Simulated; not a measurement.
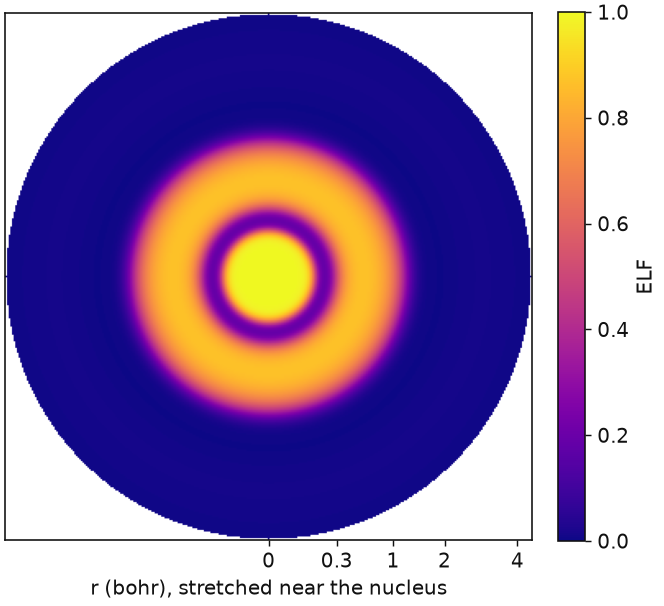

The electron localisation function as a disc about the nucleus, with the radius drawn as r to the power 0.5. Rings of low ELF, its minima, lie near r = 0.21 and 1.9 bohr and part the shells. Its maxima away from the nucleus lie near 0.59 bohr (0.87) and 3.0 bohr (0.01).

Run report: Al³⁺, atomic calculation

System: the aluminium ion Al³⁺ in the configuration 1s1.75 2s2 2p6 3d0.25 (1s: 1 up, 0.75 down, 3d: 0.25 up, 0 down).
Method: non-relativistic Kohn-Sham, r2SCAN, spin-polarised, spherical densities, point nucleus (the in-house radial solver).

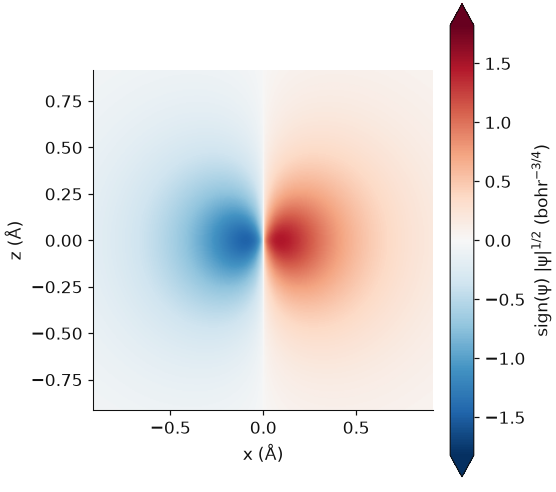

One occupied orbital of up spin is shown. In the xz plane through the nucleus, the colour gives the signed square root of ψ. (1 bohr = 0.529 Å.) The radial function comes from the spherical calculation and is multiplied by a real spherical harmonic; the overall sign is chosen so that the largest lobe of P(r) is positive. It is 2p(x) of up spin. It has the nodal plane yz and no radial node. The maximum of P² lies at 0.418 bohr, ⟨r⟩ = 0.578 bohr, 90 % of the charge lies within 0.972 bohr, and the eigenvalue is −113.9 eV, with 3 electrons in the shell for this spin.

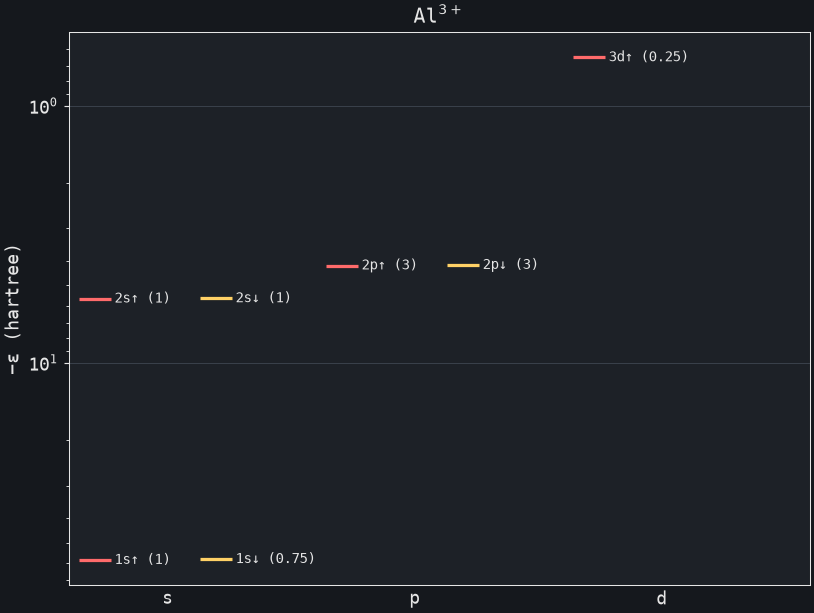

All occupied levels, on a logarithmic scale of binding energy, are drawn (occupations in brackets, up spins at the left of each column and down spins at the right). The highest occupied level is 3d up at −0.649 hartree. The highest 3 occupied levels, from the top down, are 3d up (−0.649 hartree), 2p down (−4.17 hartree), 2p up (−4.18 hartree). The largest exchange splitting (down less up) among the shells drawn in both spins is that of 1s, 0.450 hartree. The open 1s shell lies under a filled one.

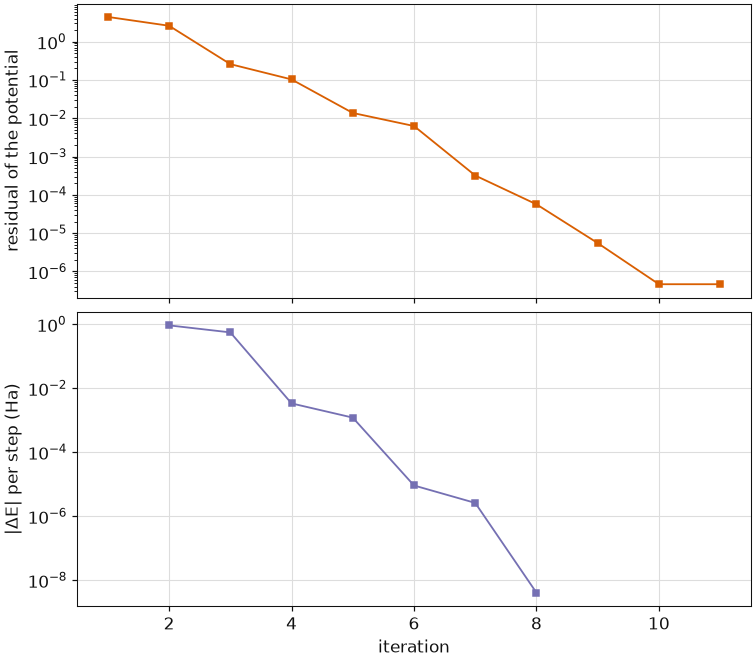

Convergence: residual of the potential and change of the energy from step to step (the smallest changes aren't drawn) against the iteration. The residual falls almost steadily, with no more than small rises or pauses. It goes from 4.4 to 4.6×10⁻⁷ in 11 steps.

These pictures come from the run below.

## Input file
```
Z 13
configuration 1s1.75 2s2 2p6 3d0.25
relativity non-relativistic
functional r2scan,r2scan
spin polarised
nucleus point
```

Energies in input and log are in hartree, lengths in bohr.

The run was one of a batch that the task file lists, launched with:
```bash
python <driver script> task.json out
```

## Log
```
1s      1   1.0000         -58.51502325
2s      1   1.0000          -5.62955611
2p      1   3.0000          -4.18446273
3d      1   0.2500          -0.64858897
1s      2   0.7500         -58.06475459
2s      2   1.0000          -5.61369733
2p      2   3.0000          -4.16610158
3d      2   0.0000          -0.57218309
Etot -226.15203299771113
Ekin 225.82060096935766
Encl -528.9305539091818
Eh 93.7751325036571
Exc -16.817212561544142
err 4.627585231509324e-07
it 11
```

## Key numbers

- outcome: converged
- total energy: −226.152033 hartree
- kinetic energy: 225.820601 hartree
- electron–nucleus energy: −528.930554 hartree
- Hartree energy: 93.775133 hartree
- exchange–correlation energy: −16.817213 hartree
- radius at density 0.001 e/bohr³: 2.71 bohr
- SCF iterations: 11
- hardware: 1 thread of Arm Neoverse N1, 77 GiB of memory available, shared host

The run behind this took 0.12 s on one thread of Arm Neoverse N1. The machine was shared with other jobs, which can slow a run.
